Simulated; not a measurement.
# The 1T-NbTe2 monolayer between two gates

How does the 1T-NbTe2 monolayer take up charge from its gate?

Program: an electronic-structure code. Level of theory: plane-wave DFT, PBE-D3(BJ), built-in PAW. Results are calculated unless marked as measured.

### Step 1. Set-up

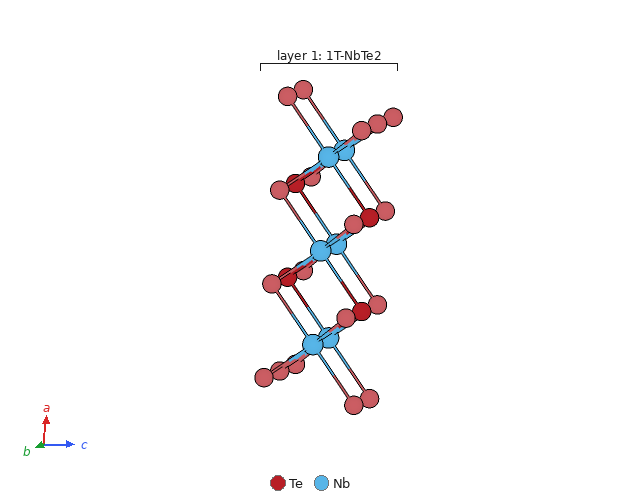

The starting structure, seen from the side, with the c axis across the page (tellurium red, niobium blue). 2×1×1 cells are drawn. Some periodic images of atoms are drawn too.

The cell holds 3 atoms: 2 Te and 1 Nb. Its edges and angles: a = 4.108 Å, b = 4.108 Å, c = 37.554 Å, α = 90.0°, β = 90.0°, γ = 120.0°. Vacuum lies along c.

### Step 2. Relaxation

The starting cell is a guess, so the in-plane lattice and the atoms are relaxed first, with the slab cut off from its images along the normal.

File input.yaml:

```yaml
crystal:
  lattice:
    - [4.107728, 0.0, 0.0]
    - [-2.053864, 3.5573967998, 0.0]
    - [0.0, 0.0, 37.5538589746]
  atoms:
    - { symbol: Te, position: [0.6666666667, 0.3333333333, 0.4566774352] }
    - { symbol: Nb, position: [0.0, 0.0, 0.5], spin: 1.0 }
    - { symbol: Te, position: [0.3333333333, 0.6666666667, 0.5433225648] }
  periodic: [true, true, false]
magnetization:
  spin_polarized: true
kpoints:
  mp_grid: { grid: [12, 12, 1] }
hamiltonian:
  xc: pbe
  dispersion: d3bj
scf:
  occupations: { method: fermi_dirac, width: 0.05 }
  convergence: { dr2_threshold: 1.0e-09 }
relax:
  f_tol: 0.004
  max_steps: 90
  cell: {}
output:
  write_potential: true
  write_density: true
  volumetric_format: npy
```

On the command line:

```sh
dft run input.yaml --threads 4 --pin off --max-ram 12288MiB --backend cpu --events-out ev --progress --plain --runs-dir out
```

Numbers of over 12 decimals in the logs are rounded to 6 here.

The program printed:

```text
Warning: relax.cell: scf.convergence.dr2_threshold = 1e-9 eV is looser than the 1.70779824932e-10 eV advised for a relaxation that steers and ends on the stress (1e-10 eV for each atom of the cell: 3, times the square of relax.cell.stress_2d_tol = 0.05 N/m over 13.3 Å (the atoms' height at the walk's start and 5 Å past either face), 3.772e-2 GPa, over a crystal's default 0.05). What an SCF threshold leaves in a stress goes as its square root, and in the free energy as the threshold itself, and one threshold admits the most on a small cell: [figures from the program's tests cut] Set scf.convergence.dr2_threshold to 1.70779824932e-10 eV or tighter. [rest of the remark cut]
Engine: dft, aarch64-unknown-linux-gnu
Pseudopotentials: kind: paw
Pseudopotential: Te, paw, valence charge 16, recommended cutoff 420 eV (normal), Te.paw
Pseudopotential: Nb, paw, valence charge 13, recommended cutoff 420 eV (normal), Nb.paw
Functional definition: PBE
  parameter kappa = 0.804
  parameter beta = 0.066725
  exchange = pbe_x(kappa = kappa, mu = beta*pi^2/3)
  correlation = pbe_c(beta = beta)
Crystal: 3 atoms, lattice volume = 548.768 Å³
Basis set: ecut = 420 eV, 10601 PW (Γ), exchange–correlation on 60×60×512 points (8 copies of the dense FFT grid, shifted against one another)
Bands: 28, of which v1, the nominal top of the filled ones, is band 23 counted from 1 (22 counted from 0)
Symmetry: 12 space group operations
Space group: P-3m1 (ITA 164), of the structure as read, at distance tolerance 8.2e-5 Å
Magnetic group: BNS 164.85 (UNI 1315), of the structure as read, at distance tolerance 8.2e-5 Å
k-points: 19 of 144
Non-local potential: Te, projectors of the file, l = 0: 2, l = 1: 2, l = 2: 2, l = 3: 2
Non-local potential: Nb, projectors of the file, l = 0: 3, l = 1: 2, l = 2: 2, l = 3: 1
PAW form: soft (Blöchl's): semilocal exchange-correlation on the pseudo side does not see the compensation charge
PAW one-centre angular grid: Te, 590 points (default); XC on 64 Gauss nodes
PAW one-centre angular grid: Nb, 590 points (default); XC on 64 Gauss nodes
Initial density: superposition of atomic densities (neutral atoms: chi_scale 0, normalization atom)
Starting moments: Σ|m| = 1 μB on 1 of 3 sites
Initial wavefunctions: pseudopotential atomic-orbital guess
Functional: x = pbe(κ = 0.804, μ = 0.219515), c = pbe(β = 0.066725)
SCF iter   1: F=—  HF=-18513.909644 eV  |F-HF|=—  |Δ(HF+E_count)|=         —  Δρ=9.44e-3 (↑9.44e-3 ↓8.47e-3)  dr2=2.95e0  dr2_m=1.54e-2  M=0.835 μB ∫|m|=0.969 μB  β_m=0.30  ethr=3.10e-3  ⟨swp⟩=15.3  Hψ=7278  notcnv=0
Mixer restart at iter 1: flushing history
preconditioner: auto → LDOS  [metal: Δε(μ)=0.037 eV  Ē_g=6.898 eV  σ=0.050 eV  W_gap=0.18  n_scr=50 (ndim 8)  ℏωp=6.5 eV  f_vac=0.795  D(μ)=2.00/eV (n_scr^D=8)]
spin=Collinear: LDOS preconditioning applied to the charge; magnetization (m = ρ↑ − ρ↓) channel mixes plain (no charge-response kernel on spin).
SCF iter   2: F=—  HF=-18513.775717 eV  |F-HF|=—  |Δ(HF+E_count)|=   1.34e-1  Δρ=5.60e-3 (↑5.60e-3 ↓5.57e-3)  dr2=9.52e-1  dr2_m=8.18e-3  M=0.819 μB ∫|m|=0.976 μB  β_m=0.49  ethr=3.10e-3  ⟨swp⟩=3.3  Hψ=2024  notcnv=0
SCF iter   3: F=—  HF=-18513.825182 eV  |F-HF|=—  |Δ(HF+E_count)|=   4.95e-2  Δρ=1.86e-3 (↑1.39e-3 ↓1.86e-3)  dr2=3.39e-2  dr2_m=1.61e-3  M=0.818 μB ∫|m|=1.001 μB  β_m=0.63  ethr=2.12e-3  ⟨swp⟩=3.3  Hψ=2026  notcnv=0
SCF iter   4: F=—  HF=-18513.851119 eV  |F-HF|=—  |Δ(HF+E_count)|=         —  Δρ=5.74e-4 (↑5.74e-4 ↓5.59e-4)  dr2=3.40e-3  dr2_m=9.78e-4  M=0.855 μB ∫|m|=1.067 μB  β_m=0.63  ethr=7.54e-5  ⟨swp⟩=3.4  Hψ=2706  notcnv=0
SCF iter   5: F=—  HF=-18513.852176 eV  |F-HF|=—  |Δ(HF+E_count)|=   1.06e-3  Δρ=3.74e-4 (↑3.74e-4 ↓2.96e-4)  dr2=1.42e-4  dr2_m=5.22e-4  M=0.876 μB ∫|m|=1.101 μB  β_m=0.81  ethr=7.54e-6  ⟨swp⟩=3.2  Hψ=2321  notcnv=0
SCF iter   6: F=—  HF=-18513.852553 eV  |F-HF|=—  |Δ(HF+E_count)|=   3.77e-4  Δρ=1.58e-4 (↑1.58e-4 ↓1.57e-4)  dr2=8.98e-5  dr2_m=1.09e-4  M=0.893 μB ∫|m|=1.132 μB  β_m=0.91  ethr=3.15e-7  ⟨swp⟩=3.3  Hψ=2386  notcnv=0
SCF iter   7: F=—  HF=-18513.852679 eV  |F-HF|=—  |Δ(HF+E_count)|=   1.26e-4  Δρ=3.35e-5 (↑3.35e-5 ↓3.03e-5)  dr2=1.73e-5  dr2_m=2.09e-6  M=0.908 μB ∫|m|=1.162 μB  β_m=0.88  ethr=2.00e-7  ⟨swp⟩=3.2  Hψ=2348  notcnv=0
SCF iter   8: F=—  HF=-18513.852683 eV  |F-HF|=—  |Δ(HF+E_count)|=   4.31e-6  Δρ=8.04e-6 (↑7.61e-6 ↓8.04e-6)  dr2=3.45e-7  dr2_m=2.07e-7  M=0.909 μB ∫|m|=1.166 μB  β_m=0.90  ethr=3.84e-8  ⟨swp⟩=3.0  Hψ=2219  notcnv=0
SCF iter   9: F=—  HF=-18513.852684 eV  |F-HF|=—  |Δ(HF+E_count)|=   1.09e-6  Δρ=2.15e-6 (↑2.15e-6 ↓1.92e-6)  dr2=1.70e-8  dr2_m=1.62e-8  M=0.910 μB ∫|m|=1.167 μB  β_m=0.92  ethr=7.66e-10  ⟨swp⟩=3.4  Hψ=2353  notcnv=0
SCF iter  10: F=—  HF=-18513.852684 eV  |F-HF|=—  |Δ(HF+E_count)|=   1.41e-7  Δρ=5.80e-7 (↑4.29e-7 ↓5.80e-7)  dr2=2.58e-9  dr2_m=9.45e-10  M=0.910 μB ∫|m|=1.167 μB  β_m=0.87  ethr=3.78e-11  ⟨swp⟩=4.2  Hψ=2551  notcnv=0
SCF iter  11: F=-18513.852684 eV  HF=-18513.852684 eV  |F-HF|=7.71e-10  |Δ(HF+E_count)|=   2.75e-9  Δρ=1.90e-7 (↑1.37e-7 ↓1.90e-7)  dr2=6.90e-10  dr2_m=6.87e-11  M=0.910 μB ∫|m|=1.167 μB  ethr=2.22e-12  ⟨swp⟩=8.2  Hψ=7939  notcnv=0
SCF 1 converged in 11 iterations: F = -18513.852684 eV  dr2 = 6.90e-10
  greatest PAW one-centre occupation: 0.998 electrons in one spin orbital (limit 2), on the Nb atom at site 1 (counted from 0), in its partial waves of l = 0
relax step   1: F+E_penalty+E_count = -18513.85268425 eV  Δ(F+E_penalty+E_count) = +0.000e0 eV  max|allowed force component| = 7.448e-2 eV/Å  Δτ_max = 0.0000 Å  P = -5.042 N/m  Ω = 548.768 Å³  fix = [c, alpha, beta]  reactions: c -0.000 N/m  (11 SCF iters, accepted)
Crystal: 3 atoms, lattice volume = 496.605 Å³
Basis set: ecut = 420 eV, 9809 PW (Γ), exchange–correlation on 60×60×512 points (8 copies of the dense FFT grid, shifted against one another)
Initial density: handed on by an earlier stage of this run
Starting moments: Σ|m| = 1 μB on 1 of 3 sites; this step starts from the density that it was given
Initial wavefunctions: those handed on with the density
iter 1 solved again at ethr=8.06e-5 eV; its pass at ethr=3.10e-3 eV (dr2=3.63e-2 eV) is discarded
SCF iter   1: F=—  HF=-18514.295129 eV  |F-HF|=—  |Δ(HF+E_count)|=         —  Δρ=3.25e-3 (↑3.25e-3 ↓2.90e-3)  dr2=3.72e-2  dr2_m=3.35e-2  M=0.542 μB ∫|m|=0.767 μB  β_m=0.30  ethr=8.06e-5  ⟨swp⟩=3.0  Hψ=8983  notcnv=0
preconditioner: auto → LDOS  [metal: Δε(μ)=0.036 eV  Ē_g=6.837 eV  σ=0.050 eV  W_gap=0.18  n_scr=20 (ndim 8)  ℏωp=6.9 eV  f_vac=0.791  D(μ)=2.20/eV (n_scr^D=10)]
[...]
SCF 3 converged in 12 iterations: F = -18514.422494 eV  dr2 = 2.52e-12
relax step   3: F+E_penalty+E_count = -18514.42249414 eV  Δ(F+E_penalty+E_count) = -1.202e-1 eV  max|allowed force component| = 1.402e0 eV/Å  Δτ_max = 0.0576 Å  P = +1.439 N/m  Ω = 446.985 Å³  energy of the carried Pulay correction = +2.659e-3 eV  fix = [c, alpha, beta]  reactions: c +0.000 N/m  (12 SCF iters, accepted)
[...]
relax step   4: F+E_penalty+E_count = -18514.62100390 eV  Δ(F+E_penalty+E_count) = -1.985e-1 eV  max|allowed force component| = 2.781e-1 eV/Å  Δτ_max = 0.1913 Å  P = -1.023 N/m  Ω = 424.493 Å³  energy of the carried Pulay correction = +3.322e-3 eV  fix = [c, alpha, beta]  reactions: c -0.000 N/m  (10 SCF iters, accepted)
[...]
relax step   5: F+E_penalty+E_count = -18514.62965092 eV  Δ(F+E_penalty+E_count) = -8.647e-3 eV  max|allowed force component| = 5.070e-2 eV/Å  Δτ_max = 0.0216 Å  P = +0.156 N/m  Ω = 419.731 Å³  energy of the carried Pulay correction = +3.466e-3 eV  fix = [c, alpha, beta]  reactions: c +0.000 N/m  (10 SCF iters, accepted)
[...]
relax step   6: F+E_penalty+E_count = -18514.62988678 eV  Δ(F+E_penalty+E_count) = -2.359e-4 eV  max|allowed force component| = 3.522e-3 eV/Å  Δτ_max = 0.0045 Å  P = +0.005 N/m  Ω = 419.973 Å³  energy of the carried Pulay correction = +3.459e-3 eV  fix = [c, alpha, beta]  reactions: c +0.000 N/m  (7 SCF iters, accepted)
Basis set: ecut = 420 eV, 8105 PW (Γ), exchange–correlation on 50×50×512 points (8 copies of the dense FFT grid, shifted against one another)
Initial wavefunctions: pseudopotential atomic-orbital guess (no wavefunctions were taken with the density)
iter 1 solved again at ethr=1.53e-7 eV; its pass at ethr=3.10e-3 eV (dr2=6.89e-5 eV) is discarded
SCF iter   1: F=—  HF=-18514.627734 eV  |F-HF|=—  |Δ(HF+E_count)|=         —  Δρ=4.19e-5 (↑4.19e-5 ↓4.19e-5)  dr2=4.57e-6  dr2_m=6.55e-11  M=-0.000 μB ∫|m|=0.000 μB  β_m=0.65  ethr=1.53e-7  ⟨swp⟩=6.7  Hψ=12326  notcnv=0
preconditioner: auto → LDOS  [metal: Δε(μ)=0.075 eV  Ē_g=7.296 eV  σ=0.050 eV  W_gap=0.35  n_scr=18 (ndim 8)  ℏωp=7.5 eV  f_vac=0.785  D(μ)=2.79/eV (n_scr^D=12)]
spin=Collinear: LDOS preconditioning applied to the charge; magnetization (m = ρ↑ − ρ↓) channel mixes plain (no charge-response kernel on spin).
SCF iter   2: F=—  HF=-18514.627828 eV  |F-HF|=—  |Δ(HF+E_count)|=   9.43e-5  Δρ=1.42e-5 (↑1.42e-5 ↓1.42e-5)  dr2=5.45e-7  dr2_m=2.98e-11  M=-0.000 μB ∫|m|=0.000 μB  β_m=0.55  ethr=1.02e-8  ⟨swp⟩=2.5  Hψ=1953  notcnv=0
SCF iter   3: F=—  HF=-18514.627829 eV  |F-HF|=—  |Δ(HF+E_count)|=   9.75e-7  Δρ=4.10e-6 (↑4.10e-6 ↓4.10e-6)  dr2=3.72e-8  dr2_m=1.72e-11  M=-0.000 μB ∫|m|=0.000 μB  β_m=0.63  ethr=1.21e-9  ⟨swp⟩=3.5  Hψ=2048  notcnv=0
SCF iter   4: F=—  HF=-18514.627829 eV  |F-HF|=—  |Δ(HF+E_count)|=   1.81e-7  Δρ=5.83e-7 (↑5.78e-7 ↓5.83e-7)  dr2=2.74e-9  dr2_m=1.08e-11  M=-0.000 μB ∫|m|=0.000 μB  β_m=0.73  ethr=8.26e-11  ⟨swp⟩=3.4  Hψ=2263  notcnv=0
SCF iter   5: F=—  HF=-18514.627829 eV  |F-HF|=—  |Δ(HF+E_count)|=   1.05e-8  Δρ=1.40e-7 (↑1.16e-7 ↓1.40e-7)  dr2=2.63e-10  dr2_m=4.51e-12  M=-0.000 μB ∫|m|=0.000 μB  β_m=0.64  ethr=6.09e-12  ⟨swp⟩=3.6  Hψ=2369  notcnv=0
SCF iter   6: F=-18514.627829 eV  HF=-18514.627829 eV  |F-HF|=1.91e-9  |Δ(HF+E_count)|=  8.99e-10  Δρ=6.09e-8 (↑3.79e-8 ↓6.09e-8)  dr2=7.67e-11  dr2_m=9.91e-13  M=-0.000 μB ∫|m|=0.000 μB  ethr=1.00e-12  ⟨swp⟩=12.3  Hψ=8391  notcnv=0
the starting moments were not kept: the SCF closed with an absolute magnetisation of 7.3e-6 μB, where they sum to 1 μB in size (1 site). That is at most 0.1 of that sum. Measured as dr2_m measures the in/out step, that magnetisation stands 8.3e-12 eV from none, at or under the dr2_threshold of 1.0e-9 eV: it is no larger than a step whose dr2_m would equal this threshold.
SCF 7 converged in 6 iterations: F = -18514.627829 eV  dr2 = 7.67e-11
relax step   7: F+E_penalty+E_count = -18514.62782928 eV  Δ(F+E_penalty+E_count) = +2.057e-3 eV  max|allowed force component| = 2.840e-3 eV/Å  Δτ_max = 0.0000 Å  P = -0.008 N/m  Ω = 419.973 Å³  fix = [c, alpha, beta]  reactions: c -0.000 N/m  stress off target by 7.64e-3 N/m on what of the cell is left free  SCF on the basis re-selected at this cell (its energy is not comparable with the rows above)  (6 SCF iters)
basis re-selected at this cell: Δ(F+E_penalty+E_count) = +2.057e-3 eV, ΔP = -0.012 N/m vs the last step (what re-selecting the basis moved, of the pressure what is left beyond the Pulay correction that the steps carried, after the strain that the cell walked since its last selection, with what the two solves' SCF thresholds leave and, on support functions, any second-order correction that the steps lacked; it is no measure of the basis error at this ecutwfc). The dense FFT grid was sized anew with the basis: this SCF ran on 25×25×256 points, the steps before it on 30×30×256, so part of this shift can come from that change (see relax.cell in the input reference). [rest of the remark cut]
SCF converged after 6 iterations
Magnetization: -0.0000 μB (22.5000 up, 22.5000 down)
Absolute magnetization: 0.0000 μB (∫|ρ↑−ρ↓|, with the PAW one-centre terms)
Spin contamination: 0.0000 ħ² per cell (⟨S²⟩ above its minimum at these occupations)
Per-site moments (μB) at R_I (Å): [(1.0636976183486196e-7, 1.154340), (-4.572142325348514e-6, 1.154340), (1.0636976161688682e-7, 1.154340)]
Free energy (F): -18514.627829 eV
Harris-Foulkes:  -18514.627829 eV  (|F-HF|=1.91e-9)
Internal energy: -18514.605311 eV  (E = F + TS)
E sigma→0 (E₀):  -18514.616570 eV
Entropy (-TS):   -0.022518 eV (-7.506 meV/atom)
Fermi energy:    -4.598133 eV
--- Per-component energies (eV) ---
  E_band       = -1315.724926
  E_kinetic    = 755.379880
  E_local      = -125508.710414  (includes V_loc(G=0)·N_el)
  E_nonlocal   = -500.148744
  E_hartree    = 62613.540314
  E_xc         = -424.090457
  E_vxc        = -421.224788  (∫ρ·V_xc dr)
  E_paw        = -12398.667074  (= ΣΔE_a)
  E_vpaw       = -868.101948  (= ΣTr[D̂ρ^β])
  E_aug_tail   = -0.000384  (compensation charges beyond the density's cutoff)
  E_ewald      = 56949.280424
  E_disp       = -1.188855  (pairwise vdW)
  E_smearing   = -0.022518  (= −TS)
  E_closure    = 0.000000  (closes the sum)
  Σ components = -18514.627829   (vs F -18514.627829, Δ=0.00e0)
--- Forces (eV/Å), atoms counted from 1 ---
  atom   1  Te    -0.00000000     0.00000000     0.00283972
  atom   2  Nb     0.00000000     0.00000000     0.00000000
  atom   3  Te     0.00000000    -0.00000000    -0.00283972
  max |Σ_I F_I| component: 1.16e-18 eV/Å
--- 2D stress c σ (N/m, compression-positive) ---
       -0.007643      -0.000000      -0.000000
        0.000000      -0.007643      -0.000000
       -0.000000      -0.000000      -0.000000
  P = ½ c Tr σ = -0.0076 N/m
--- Band table (eV; the first three rows and the last of 38) ---
  k-point 0 ↑: bands = [... 19 lower, -6.3633, -4.9091, -4.3400, -4.3400, -3.1520, -3.1520, -0.6645, -0.6387, ... 1 higher]
  k-point 1 ↑: bands = [... 19 lower, -6.1462, -5.0109, -4.6439, -4.5693, -3.3221, -2.9890, -1.2045, -0.7609, ... 1 higher]
  k-point 2 ↑: bands = [... 19 lower, -6.2251, -5.8031, -4.9295, -4.8327, -3.4485, -2.8154, -1.9059, -0.9445, ... 1 higher]
  k-point 18 ↓: bands = [... 19 lower, -7.6386, -7.1326, -7.1326, -3.5149, -3.5149, -3.0011, -1.3272, -1.3272, ... 1 higher]
  the weakly bound empty levels are not read free of the cell's end (no_gap_told)
--- Relaxed structure (6 steps of the walk, 6 accepted, 1 SCFs on fresh bases) ---
  F+E_penalty+E_count = -18514.62782928 eV   max|allowed force component| = 2.840e-3 eV/Å   (the final SCF, on the basis selected at the relaxed cell)
  cell:  # Å, volume = 419.9730 Å³
    - [3.593504, 0, 0]
    - [-1.796752, 3.112065, 0]
    - [0, 0, 37.5538589746]
  atoms:
    - { symbol: Te, position: [0.666667, 0.333333, 0.449994] }
    - { symbol: Nb, position: [0, 0, 0.5] }
    - { symbol: Te, position: [0.333333, 0.666667, 0.550006] }
```

It took 66 s on 4 threads of Arm Neoverse V2, shared host; peak memory 1.2 GiB.

Step by step:

| step | energy less that of the first step (eV) | largest force component (eV/Å) | volume (Å³) |
| --- | --- | --- | --- |
| 1 | 0.0000 | 0.0745 | 548.77 |
| 2 | -0.4496 | 0.2443 | 496.61 |
| 3 | -0.5698 | 1.4017 | 446.99 |
| 4 | -0.7683 | 0.2781 | 424.49 |
| 5 | -0.7770 | 0.0507 | 419.73 |
| 6 | -0.7772 | 0.0035 | 419.97 |
| 7* | -0.7751 | 0.0028 | 419.97 |

Relaxation steps marked * repeat the geometry before them on a plane-wave basis chosen anew for their cell, so energy and pressure can jump there.

The run keeps the 12 symmetry operations that it works with, so distortions that break them were not tested.

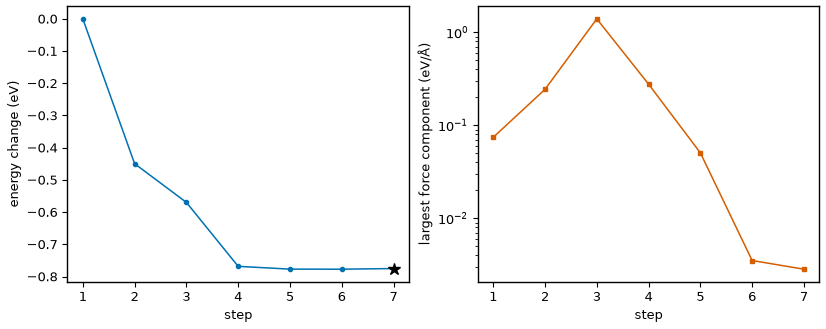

Energy and largest force along the relaxation. Stars mark steps on a basis chosen anew.

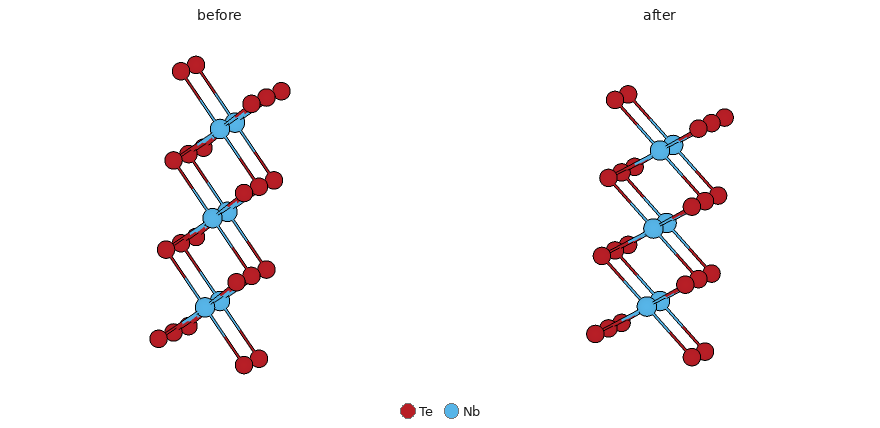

The structure before and after the relaxation, drawn at the same scale.

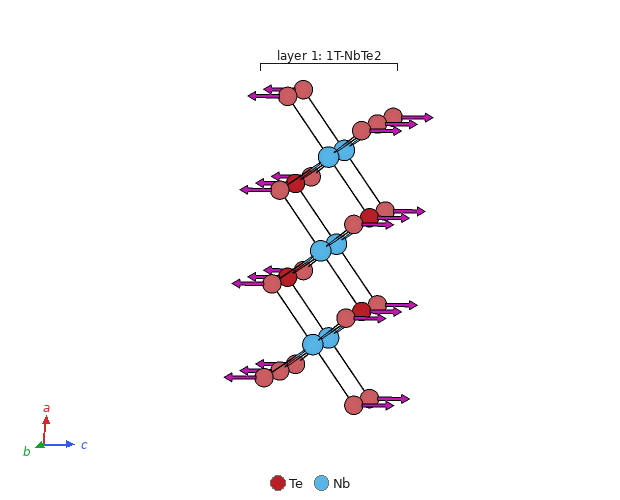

Displacements in the relaxation, exaggerated, measured against the changing cell; the longest in the cell stands for 0.25 Å. 2×1×1 cells are drawn. Some periodic images of atoms are drawn too.

| cell as run | before | after | change |
| --- | --- | --- | --- |
| a (Å) | 4.108 | 3.594 | -12.5 % |
| b (Å) | 4.108 | 3.594 | -12.5 % |

The atoms that moved most (Å, along periodic axes as changes of fractional coordinates times the final cell, across vacuum about the mean position):

| atom | dx | dy | dz | length |
| --- | --- | --- | --- | --- |
| Te1 | 0.000 | 0.000 | -0.251 | 0.251 |
| Te3 | 0.000 | 0.000 | 0.251 | 0.251 |

Final coordinates:

```cif
data_structure
_symmetry_space_group_name_H-M 'P 1'
_symmetry_Int_Tables_number 1
_cell_length_a 3.5935
_cell_length_b 3.5935
_cell_length_c 37.5539
_cell_angle_alpha 90.000
_cell_angle_beta 90.000
_cell_angle_gamma 120.000
_cell_volume 419.97
loop_
_atom_site_label
_atom_site_type_symbol
_atom_site_fract_x
_atom_site_fract_y
_atom_site_fract_z
_atom_site_occupancy
Te1 Te 0.66667 0.33333 0.44999 1
Nb2 Nb 0.00000 0.00000 0.50000 1
Te3 Te 0.33333 0.66667 0.55001 1
```

This step gave:

- energy at zero smearing: -18514.6166 eV

The lattice constant a goes from 4.108 to 3.594 Å.

(Part 1 of 3 ends here.)

[Logs are printed without paths, hosts, clocks, repeated set-up lines and the standing remarks that a program may print on its own settings, such as how far it seeks lower states.]

[Hosts, paths, dates, database ids (printed as entryN), source tags and the programs' standing remarks are cut or masked in the printed files.]

[Maps of the electrostatic potential energy from the program leave out the sawtooth potential of an applied field or a dipole correction, so their vacuum need not be flat; planar profiles and work functions include it.]
